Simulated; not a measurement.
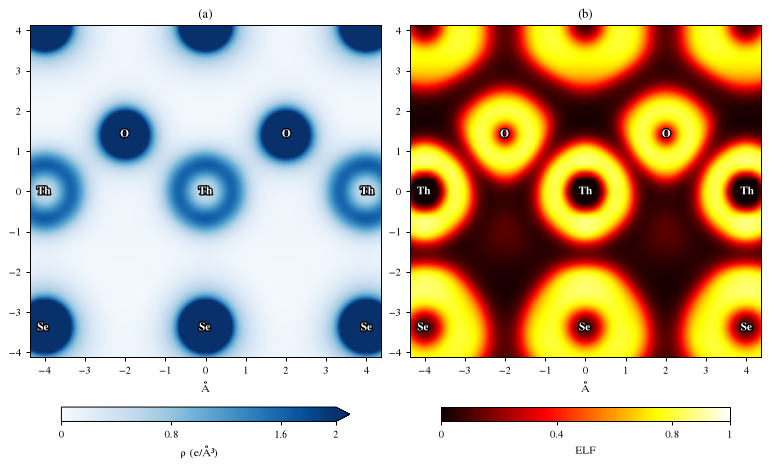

*ThSeO. (a) valence pseudo-density; (b) electron localisation function on the (010) plane of the conventional cell.*

Space group P4/nmm; a generated structure, not necessarily the stable one; built by placing these elements on a known structure type; not relaxed (largest force 1.1 eV/Å); computed pressure about −10 GPa in this cell.

The calculation used DFT PBEsol, scalar-relativistic, plane waves, PAW.

Core electrons are frozen (PAW), and the valence fields are smoothed inside the atomic spheres.

Q: What do the fields say about this system?

A: Atoms in the plane: Th, O and Se. Th–O (2.46 Å): ρ at the midpoint is about 0.48 e/Å³, with its minimum of 0.43 e/Å³ about 1.4 Å from Th; the ELF is about 0.30 at the midpoint (no localised pair shows between them). Th–Se (3.38 Å): the density is about 0.15 e/Å³ at the midpoint; the ELF is about 0.20 at the midpoint: no shared electron pair shows on this line. Between the atoms the lowest density in this plane is 0.03 e/Å³. The features right at Th lie inside the PAW spheres, where the map follows smoothed inner orbitals and isn't to be read closely.

Q: Does the calculation make it a metal, or give it a gap?

A: It is gapped, with a Kohn–Sham gap of 0.75 eV on the k-point mesh (the band edges may lie off the mesh, which would make the gap smaller).

Run time: the PBEsol single point behind this (6 atoms in its input) took 13 s on 4 threads of Arm Neoverse V1, with a peak memory of 0.66 GiB. Launch command: `dft run input.yaml --threads 4 --pin off --max-ram 10240MiB --backend cpu --events-out ev --progress --plain --runs-dir out`. The host was shared, so the time is rough. The program was a development build.
